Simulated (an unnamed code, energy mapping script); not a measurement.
# MnBr2 monolayer: energy mapping under PBEsol+U (1.32 eV), part 2 of 3

How strongly do the moments of MnBr2 monolayer couple under PBEsol+U (1.32 eV)? The plan is to run several orders and fit a Heisenberg model.

PBEsol with U = 1.32 eV on Mn d, ortho-atomic projectors; plane waves, U on orthogonalised atomic orbitals unless named otherwise, collinear spin, no spin–orbit coupling.

So far. Step 4 (Parallel start in cell A (6 atoms)): The run ends ferromagnetic.

## 5. Run 2 (compensated +−; cell A, 6 atoms)

This order reverses 4 of the 6 neighbours at 3.82 Å, 4 of the 6 neighbours at 6.62 Å and 0 of the 6 neighbours at 7.64 Å, counted for an average magnetic atom.

Contents of input.yaml:

```yaml
crystal:
  lattice:
    - [3.819999975, 0.0, 0.0]
    - [-3.819999976, 6.616434042, 0.0]
    - [0.0, 0.0, 18.095]
  atoms:
    - { symbol: Mn, position: [0.0, 0.0, 0.5], spin: 4.5 }
    - { symbol: Mn, position: [0.0, 0.5, 0.5], spin: -4.5 }
    - { symbol: Br, position: [0.666666667, 0.166666666, 0.585521] }
    - { symbol: Br, position: [0.666666667, 0.666666667, 0.585521] }
    - { symbol: Br, position: [0.333333333, 0.333333334, 0.414479] }
    - { symbol: Br, position: [0.333333333, 0.833333333, 0.414479] }
magnetization:
  spin_polarized: true
kpoints:
  mp_grid: { grid: [8, 4, 1] }
hamiltonian:
  xc: pbesol
  hubbard:
    sites:
      - { species: Mn, l: d, u_eff: 1.32 }
      - { site: 0, l: d, u_eff: 1.32, starting_ns: [{ spin: up, occupation_matrix: mn1_major }, { spin: down, occupation_matrix: mn1_minor }] }
      - { site: 1, l: d, u_eff: 1.32, starting_ns: [{ spin: up, occupation_matrix: mn1_minor }, { spin: down, occupation_matrix: mn1_major }] }
    projectors: ortho-atomic
    occupation_matrices:
      mn1_major:
        matrix:
          - [0.998, 0.0, 0.0, 0.0, 0.0]
          - [0.0, 0.997, 0.0, 0.0, 0.001]
          - [0.0, 0.0, 0.997, 0.001, 0.0]
          - [0.0, 0.0, 0.001, 0.997, 0.0]
          - [0.0, 0.001, 0.0, 0.0, 0.997]
      mn1_minor:
        matrix:
          - [0.028, 0.0, 0.0, 0.0, 0.0]
          - [0.0, 0.1, 0.0, 0.0, -0.051]
          - [0.0, 0.0, 0.1, -0.051, 0.0]
          - [0.0, 0.0, -0.051, 0.067, 0.0]
          - [0.0, -0.051, 0.0, 0.0, 0.067]
scf:
  occupations: { method: fermi_dirac, width: 0.05 }
output:
  eigenvalues: true
  write_density: true
  write_potential: true
  elf: true
  volumetric_format: npy
```

On the command line:

```
$ dft run input.yaml --threads 4 --pin off --max-ram 8192MiB --backend cpu --events-out ev --progress --plain --runs-dir out
```

Numbers of over 12 decimals in the logs are rounded to 6 here.

The log of the run:

```text
[...]
Crystal: 6 atoms, lattice volume = 457.347 Å³
Basis set: ecut = 420 eV, 8903 PW (Γ)
Bands: 41, of which v1, the nominal top of the filled ones, is band 29 counted from 1 (28 counted from 0)
Symmetry: 4 space group operations
[...]
k-points: 13 of 32
[...]
Starting moments: Σ|m| = 9 μB on 2 of 6 sites
Starting magnetic order: antiferromagnet; a translation exchanges its spin sublattices: spin-degenerate at every k-point
[...]
SCF iter  12: F=-18687.045646 eV  HF=-18687.045646 eV  |F-HF|=2.01e-9  |Δ(HF+E_count)|=   8.95e-8  Δρ=4.82e-7 (↑4.82e-7 ↓4.82e-7)  dr2=3.04e-9  dr2_m=4.52e-10  M=0.000 μB ∫|m|=9.643 μB  ethr=4.75e-11  ⟨swp⟩=1.0  Hψ=1451  notcnv=0
SCF 1 converged in 12 iterations: F = -18687.045646 eV  dr2 = 3.04e-9
[...]
SCF converged after 12 iterations
[...]
Magnetization: 0.0000 μB (29.0000 up, 29.0000 down)
Absolute magnetization: 9.6423 μB (∫|ρ↑−ρ↓|, with the PAW one-centre terms)
[...]
Per-site moments (μB) at R_I (Å): [(4.450928, 1.111372), (-4.450928, 1.111372), (0.027666, 1.111372), (-0.027666, 1.111372), (-0.027666, 1.111372), (0.027666, 1.111372)]
Free energy (F): -18687.045646 eV
[...]
Internal energy: -18687.045646 eV  (E = F + TS)
E sigma→0 (E₀):  -18687.045646 eV
Fermi energy:    -1.328920 eV
[...]
--- Specified on-site occupations, and those of the state reported ---
  electrons in the specified blocks: 10.6960 specified, 10.7028 found
[...]
--- Band table (eV; the first three rows and the last of 26) ---
  k-point 0 ↑: bands = [... 25 lower, -3.5451, -3.5439, -2.6343, -2.5858, -0.1058, 0.3144, 0.4222, 0.8881, ... 8 higher]
  k-point 1 ↑: bands = [... 25 lower, -3.9367, -3.6613, -2.8647, -2.5972, -0.1086, 0.4150, 0.4351, 0.8340, ... 8 higher]
  k-point 2 ↑: bands = [... 25 lower, -4.0405, -3.8248, -3.1334, -2.5645, -0.1112, 0.4061, 0.4929, 0.7109, ... 8 higher]
  k-point 12 ↓: bands = [... 25 lower, -4.3734, -4.1868, -3.1096, -2.7692, 0.2321, 0.3156, 0.5467, 0.8306, ... 8 higher]
Occupation matrices written to <dir>
```

It took 9.6 s on 4 threads of Arm Neoverse V1, shared host; peak memory 1.2 GiB; 35 s of CPU time.

Spin moment in the sphere by atom:

```csv
atom,spin moment in the sphere (μB)
Mn1,4.45
Mn2,-4.45
Br3,0.03
Br4,-0.03
Br5,-0.03
Br6,0.03
```

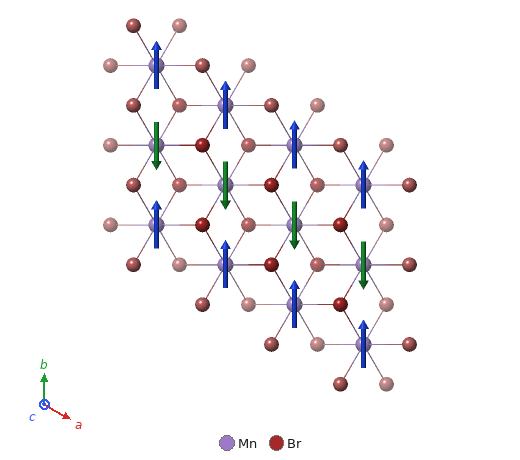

Spin moment in the sphere as arrows, the longest 4.45 μB. Up and down stand for the sign. Arrows give size and sign along the axis of quantisation, drawn up and down the page. The two directions have two colours. 3×1×1 cells are drawn. Some periodic images of atoms are drawn too.

The run ends antiferromagnetic, 7.19 meV a magnetic atom below the parallel order of its cell.

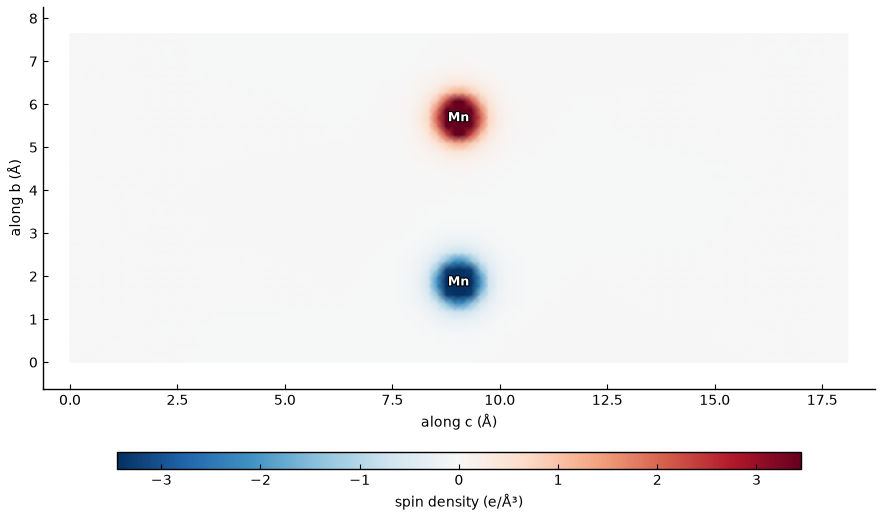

Spin density in the cb plane at fractional x = 0.000, with atoms of Mn within 0.2 Å of it. The map starts off the cell's origin, so that atoms lie inside it.

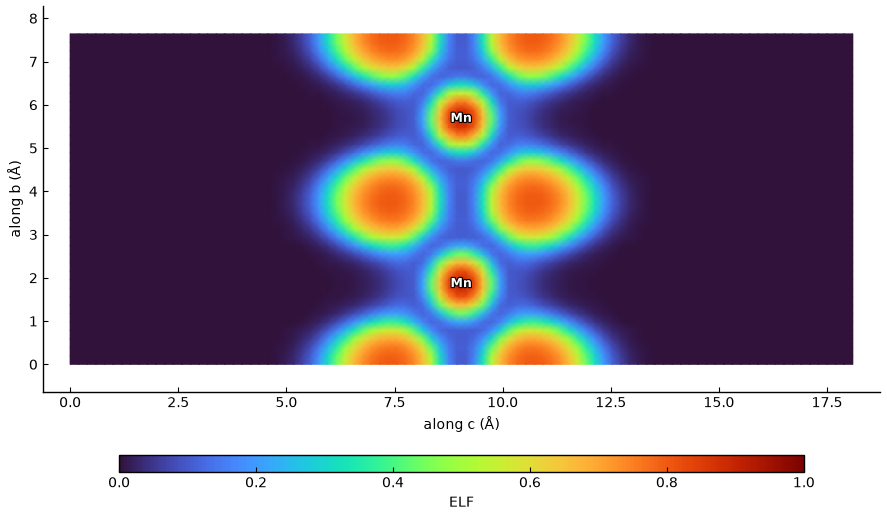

ELF in the cb plane at fractional x = 0.000, with atoms of Mn within 0.2 Å of it. It is the smooth field of the valence electrons, not physical close to the nuclei. The map starts off the cell's origin, so that atoms lie inside it.

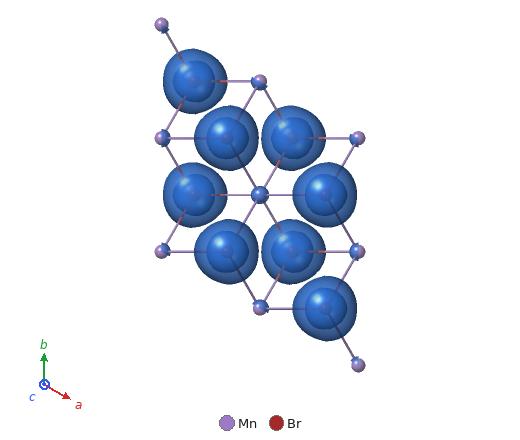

Surface of ELF = 0.82. 2×1×1 cells are drawn.

## 6. Run 3 (parallel; cell B, 9 atoms)

A new cell needs its own zero of energy.

Contents of input.yaml:

```yaml
crystal:
  lattice:
    - [-1.0e-09, 6.616434042, 0.0]
    - [-5.729999964, 9.924651063, 0.0]
    - [0.0, 0.0, 18.095]
  atoms:
    - { symbol: Mn, position: [0.0, 0.0, 0.5], spin: 4.5 }
    - { symbol: Mn, position: [0.0, 0.333333333, 0.5], spin: 4.5 }
    - { symbol: Mn, position: [0.0, 0.666666667, 0.5], spin: 4.5 }
    - { symbol: Br, position: [0.666666667, 0.666666666, 0.585521] }
    - { symbol: Br, position: [0.666666667, 0.0, 0.585521] }
    - { symbol: Br, position: [0.666666667, 0.333333333, 0.585521] }
    - { symbol: Br, position: [0.333333333, 0.0, 0.414479] }
    - { symbol: Br, position: [0.333333333, 0.333333334, 0.414479] }
    - { symbol: Br, position: [0.333333333, 0.666666667, 0.414479] }
magnetization:
  spin_polarized: true
kpoints:
  mp_grid: { grid: [7, 7, 1] }
hamiltonian:
  xc: pbesol
  hubbard:
    sites:
      - { species: Mn, l: d, u_eff: 1.32 }
      - { site: 0, l: d, u_eff: 1.32, starting_ns: [{ spin: up, occupation_matrix: mn1_major }, { spin: down, occupation_matrix: mn1_minor }] }
      - { site: 1, l: d, u_eff: 1.32, starting_ns: [{ spin: up, occupation_matrix: mn1_major }, { spin: down, occupation_matrix: mn1_minor }] }
      - { site: 2, l: d, u_eff: 1.32, starting_ns: [{ spin: up, occupation_matrix: mn1_major }, { spin: down, occupation_matrix: mn1_minor }] }
    projectors: ortho-atomic
    occupation_matrices:
      mn1_major:
        matrix:
          - [0.998, 0.0, 0.0, 0.0, 0.0]
          - [0.0, 0.997, 0.0, 0.0, 0.001]
          - [0.0, 0.0, 0.997, 0.001, 0.0]
          - [0.0, 0.0, 0.001, 0.997, 0.0]
          - [0.0, 0.001, 0.0, 0.0, 0.997]
      mn1_minor:
        matrix:
          - [0.028, 0.0, 0.0, 0.0, 0.0]
          - [0.0, 0.1, 0.0, 0.0, -0.051]
          - [0.0, 0.0, 0.1, -0.051, 0.0]
          - [0.0, 0.0, -0.051, 0.067, 0.0]
          - [0.0, -0.051, 0.0, 0.0, 0.067]
scf:
  occupations: { method: fermi_dirac, width: 0.05 }
output:
  eigenvalues: true
```

The log of the run:

```text
[...]
Crystal: 9 atoms, lattice volume = 686.021 Å³
Basis set: ecut = 420 eV, 13333 PW (Γ)
Bands: 61, of which v1, the nominal top of the filled ones, is band 44 counted from 1 (43 counted from 0)
Symmetry: 36 space group operations
[...]
k-points: 8 of 49
[...]
Starting moments: Σ|m| = 13.5 μB on 3 of 9 sites
[...]
k-point 1 ↑: bands = [... 40 lower, -4.4899, -4.4113, -4.1760, -3.7571, -3.6431, -3.1020, -3.0475, -2.8669, ... 13 higher]
  k-point 2 ↑: bands = [... 40 lower, -4.5049, -4.2204, -4.0868, -3.9982, -3.8020, -3.1368, -2.9574, -2.8846, ... 13 higher]
  k-point 7 ↓: bands = [... 40 lower, 0.5021, 0.5021, 0.5467, 0.6021, 0.6021, 0.7878, 0.9120, 0.9232, ... 13 higher]
Occupation matrices written to <dir>
[key lines of the parts left out:]
SCF converged after 12 iterations
Magnetization: 15.0000 μB (51.0000 up, 36.0000 down)
Free energy (F): -28030.547063 eV
Fermi energy:    -1.378513 eV
```

Wall time 17 s (4 threads); peak memory 1.8 GiB; 66 s of CPU time.

The run ends ferromagnetic. For each magnetic atom its energy differs from the parallel run of the first cell by -0.05 meV, an error that one common reference would have brought in.

## 7. Uncompensated ++− start in cell B (9 atoms)

This order reverses 4 of the 6 neighbours at 3.82 Å, 0 of the 6 neighbours at 6.62 Å and 4 of the 6 neighbours at 7.64 Å, counted for an average magnetic atom.

input.yaml, as its differences from that of step 6:

```diff
@@ -8,3 +8,3 @@
     - { symbol: Mn, position: [0.0, 0.333333333, 0.5], spin: 4.5 }
-    - { symbol: Mn, position: [0.0, 0.666666667, 0.5], spin: 4.5 }
+    - { symbol: Mn, position: [0.0, 0.666666667, 0.5], spin: -4.5 }
     - { symbol: Br, position: [0.666666667, 0.666666666, 0.585521] }
@@ -26,3 +26,3 @@
       - { site: 1, l: d, u_eff: 1.32, starting_ns: [{ spin: up, occupation_matrix: mn1_major }, { spin: down, occupation_matrix: mn1_minor }] }
-      - { site: 2, l: d, u_eff: 1.32, starting_ns: [{ spin: up, occupation_matrix: mn1_major }, { spin: down, occupation_matrix: mn1_minor }] }
+      - { site: 2, l: d, u_eff: 1.32, starting_ns: [{ spin: up, occupation_matrix: mn1_minor }, { spin: down, occupation_matrix: mn1_major }] }
     projectors: ortho-atomic
```

The log of the run:

```text
[...]
Crystal: 9 atoms, lattice volume = 686.021 Å³
Basis set: ecut = 420 eV, 13333 PW (Γ)
Bands: 61, of which v1, the nominal top of the filled ones, is band 44 counted from 1 (43 counted from 0)
Symmetry: 12 space group operations
[...]
k-points: 8 of 49
[...]
Starting moments: Σ|m| = 13.5 μB on 3 of 9 sites
[...]
k-point 1 ↑: bands = [... 40 lower, -3.7602, -3.6155, -2.9899, -2.9529, -2.7311, -2.6218, 0.2489, 0.3546, ... 13 higher]
  k-point 2 ↑: bands = [... 40 lower, -4.0385, -3.7919, -3.0089, -2.9321, -2.8103, -2.6865, 0.2748, 0.3242, ... 13 higher]
  k-point 7 ↓: bands = [... 40 lower, -2.8098, -0.0230, 0.0687, 0.0974, 0.4949, 0.5527, 0.5563, 0.8261, ... 13 higher]
Occupation matrices written to <dir>
[key lines of the parts left out:]
SCF converged after 13 iterations
Magnetization: 5.0000 μB (46.0000 up, 41.0000 down)
Free energy (F): -28030.572162 eV
Fermi energy:    -1.315785 eV
```

The job ended after 20 s (4 threads; peak memory 1.8 GiB).

The run ends ferrimagnetic, 8.37 meV a magnetic atom below the parallel order of its cell.

## 8. Parallel start in cell C (9 atoms)

A new cell needs its own zero of energy.

This run holds the same structure in another cell (a 6.616 → 3.820 Å, γ 30.0 → 120.0°).

Contents of input.yaml:

```yaml
crystal:
  lattice:
    - [3.819999975, 0.0, 0.0]
    - [-5.729999964, 9.924651063, 0.0]
    - [0.0, 0.0, 18.095]
  atoms:
    - { symbol: Mn, position: [0.0, 0.0, 0.5], spin: 4.5 }
    - { symbol: Mn, position: [0.0, 0.333333333, 0.5], spin: 4.5 }
    - { symbol: Mn, position: [0.0, 0.666666667, 0.5], spin: 4.5 }
    - { symbol: Br, position: [0.666666667, 0.111111111, 0.585521] }
    - { symbol: Br, position: [0.666666667, 0.444444444, 0.585521] }
    - { symbol: Br, position: [0.666666667, 0.777777778, 0.585521] }
    - { symbol: Br, position: [0.333333333, 0.222222222, 0.414479] }
    - { symbol: Br, position: [0.333333333, 0.555555556, 0.414479] }
    - { symbol: Br, position: [0.333333333, 0.888888889, 0.414479] }
magnetization:
  spin_polarized: true
kpoints:
  mp_grid: { grid: [9, 3, 1] }
hamiltonian:
  xc: pbesol
  hubbard:
    sites:
      - { species: Mn, l: d, u_eff: 1.32 }
      - { site: 0, l: d, u_eff: 1.32, starting_ns: [{ spin: up, occupation_matrix: mn1_major }, { spin: down, occupation_matrix: mn1_minor }] }
      - { site: 1, l: d, u_eff: 1.32, starting_ns: [{ spin: up, occupation_matrix: mn1_major }, { spin: down, occupation_matrix: mn1_minor }] }
      - { site: 2, l: d, u_eff: 1.32, starting_ns: [{ spin: up, occupation_matrix: mn1_major }, { spin: down, occupation_matrix: mn1_minor }] }
    projectors: ortho-atomic
    occupation_matrices:
      mn1_major:
        matrix:
          - [0.998, 0.0, 0.0, 0.0, 0.0]
          - [0.0, 0.997, 0.0, 0.0, 0.001]
          - [0.0, 0.0, 0.997, 0.001, 0.0]
          - [0.0, 0.0, 0.001, 0.997, 0.0]
          - [0.0, 0.001, 0.0, 0.0, 0.997]
      mn1_minor:
        matrix:
          - [0.028, 0.0, 0.0, 0.0, 0.0]
          - [0.0, 0.1, 0.0, 0.0, -0.051]
          - [0.0, 0.0, 0.1, -0.051, 0.0]
          - [0.0, 0.0, -0.051, 0.067, 0.0]
          - [0.0, -0.051, 0.0, 0.0, 0.067]
scf:
  occupations: { method: fermi_dirac, width: 0.05 }
output:
  eigenvalues: true
```

The log of the run:

```text
[...]
Crystal: 9 atoms, lattice volume = 686.021 Å³
Basis set: ecut = 420 eV, 13367 PW (Γ)
Bands: 61, of which v1, the nominal top of the filled ones, is band 44 counted from 1 (43 counted from 0)
Symmetry: 12 space group operations
[...]
k-points: 10 of 27
[...]
Starting moments: Σ|m| = 13.5 μB on 3 of 9 sites
[...]
k-point 1 ↑: bands = [... 40 lower, -4.1380, -4.1371, -3.8627, -3.8490, -3.6633, -3.1810, -2.7993, -2.7859, ... 13 higher]
  k-point 2 ↑: bands = [... 40 lower, -4.3038, -4.1380, -4.0188, -3.8490, -3.6633, -3.0283, -2.9191, -2.7993, ... 13 higher]
  k-point 9 ↓: bands = [... 40 lower, 0.5355, 0.5355, 0.5646, 0.5994, 0.5994, 0.8155, 0.9622, 0.9622, ... 13 higher]
Occupation matrices written to <dir>
[key lines of the parts left out:]
SCF converged after 13 iterations
Magnetization: 15.0000 μB (51.0000 up, 36.0000 down)
Free energy (F): -28030.546995 eV
Fermi energy:    -1.377000 eV
```

Elapsed: 27 s, on 4 threads; peak memory 1.8 GiB; 1.7 min of CPU time.

The run ends ferromagnetic. For each magnetic atom its energy differs from the parallel run of the first cell by -0.03 meV, an error that one common reference would have brought in.

## 9. Run 6 (uncompensated ++−; cell C, 9 atoms)

This order reverses 2.67 of the 6 neighbours at 3.82 Å, 4 of the 6 neighbours at 6.62 Å and 2.67 of the 6 neighbours at 7.64 Å, counted for an average magnetic atom.

input.yaml, as its differences from that of step 8:

```diff
@@ -8,3 +8,3 @@
     - { symbol: Mn, position: [0.0, 0.333333333, 0.5], spin: 4.5 }
-    - { symbol: Mn, position: [0.0, 0.666666667, 0.5], spin: 4.5 }
+    - { symbol: Mn, position: [0.0, 0.666666667, 0.5], spin: -4.5 }
     - { symbol: Br, position: [0.666666667, 0.111111111, 0.585521] }
@@ -26,3 +26,3 @@
       - { site: 1, l: d, u_eff: 1.32, starting_ns: [{ spin: up, occupation_matrix: mn1_major }, { spin: down, occupation_matrix: mn1_minor }] }
-      - { site: 2, l: d, u_eff: 1.32, starting_ns: [{ spin: up, occupation_matrix: mn1_major }, { spin: down, occupation_matrix: mn1_minor }] }
+      - { site: 2, l: d, u_eff: 1.32, starting_ns: [{ spin: up, occupation_matrix: mn1_minor }, { spin: down, occupation_matrix: mn1_major }] }
     projectors: ortho-atomic
```

The log of the run:

```text
[...]
Crystal: 9 atoms, lattice volume = 686.021 Å³
Basis set: ecut = 420 eV, 13367 PW (Γ)
Bands: 61, of which v1, the nominal top of the filled ones, is band 44 counted from 1 (43 counted from 0)
Symmetry: 4 space group operations
[...]
k-points: 10 of 27
[...]
Starting moments: Σ|m| = 13.5 μB on 3 of 9 sites
[...]
k-point 1 ↑: bands = [... 40 lower, -3.8520, -3.6291, -3.0228, -2.7848, -2.6191, -2.5281, -0.1118, 0.4115, ... 13 higher]
  k-point 2 ↑: bands = [... 40 lower, -3.8703, -3.6437, -2.9513, -2.8220, -2.7954, -2.6084, 0.0407, 0.3748, ... 13 higher]
  k-point 9 ↓: bands = [... 40 lower, -2.8314, 0.0019, 0.0349, 0.4075, 0.4555, 0.5672, 0.5767, 0.8565, ... 13 higher]
Occupation matrices written to <dir>
[key lines of the parts left out:]
SCF converged after 13 iterations
Magnetization: 5.0000 μB (46.0000 up, 41.0000 down)
Free energy (F): -28030.565642 eV
Fermi energy:    -1.358707 eV
```

The job ended after 29 s (4 threads; peak memory 1.8 GiB).

The run ends ferrimagnetic, 6.22 meV a magnetic atom below the parallel order of its cell.

(Continued in part 3 of 3.)

[Logs and program files are shortened in this print: banners, set-up blocks, solver, clock and traceback lines can be left out without a mark of their own.]

[Logs are printed without paths, hosts, clocks, repeated set-up lines and the standing remarks that a program may print on its own settings, such as how far it seeks lower states.]

[Hosts, paths, dates, database ids (printed as entryN), source tags and the programs' standing remarks are cut or masked in the printed files.]

[Where a cell is said to come from a database of computed structures, the database is the Materials Project.]
